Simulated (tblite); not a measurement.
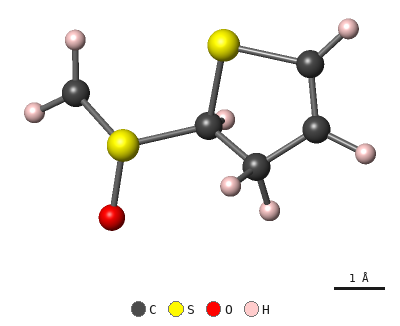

Starting structure of C₅H₇OS₂ (multiplicity 2). The picture is a ball-and-stick view, seen at a tilt.

Level of theory: tblite 0.8.0, GFN2-xTB geometry optimisation, gas phase.

```xyz
15

C    -2.9907   -0.2632   -0.4283
S    -1.5198   -0.9401    0.1989
O    -1.4532   -2.4202   -0.2006
C    -0.1373   -0.1000   -0.5242
C     1.2189   -0.5665   -0.0770
C     2.1987    0.5107   -0.1246
C     1.7356    1.7362    0.0173
S    -0.0607    1.5900    0.2232
H    -3.2276    0.7685   -0.1637
H    -3.8092   -0.9124   -0.7214
H    -0.2028    0.0385   -1.6121
H     1.1381   -1.0235    0.9310
H     1.5086   -1.3814   -0.8035
H     3.2928    0.3275   -0.2648
H     2.3040    2.6438    0.0222
```

**What does the optimiser find from here?**

The energy falls by 1.011 eV in 123 geometry steps. H14 moves most after the best rigid fit: 1.10 Å. Largest moves by element: H 1.10 Å, O 1.06 Å, S 1.06 Å, C 0.48 Å. Among the contacts that change: S2–C4 1.772 → 2.010 Å, S2–O3 1.535 → 1.464 Å, C4–S8 1.849 → 1.784 Å, C7–S8 1.814 → 1.754 Å. Among the angles between lasting bonds that change: C5–C4–S8 97.2° → 109.2°, S2–C4–C5 115.8° → 105.3°, C1–S2–C4 109.2° → 99.5°. The run took 0.78 s on 1 thread of Arm Neoverse V2, on a shared host.

The structure at the end:

```xyz
15

C    -2.8355   -0.2658   -0.2710
S    -1.3708   -0.4916    0.5539
O    -1.1194   -1.9288    0.6775
C    -0.0874    0.0578   -0.8917
C     1.2138   -0.6284   -0.5496
C     2.0351    0.3635    0.2061
C     1.6012    1.6154    0.1498
S     0.1354    1.8245   -0.7906
H    -3.2288    0.7313   -0.2957
H    -3.4955   -1.0998   -0.4045
H    -0.5618   -0.2403   -1.8195
H     1.0042   -1.5282    0.0399
H     1.7436   -0.9506   -1.4533
H     2.9219    0.0581    0.7332
H     2.0394    2.4910    0.5880
```

The end point in the same view:

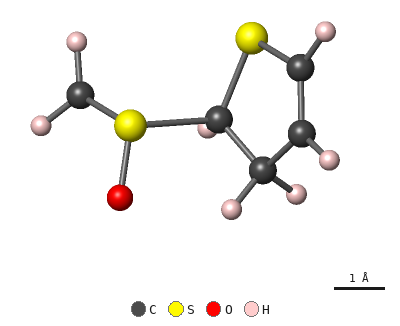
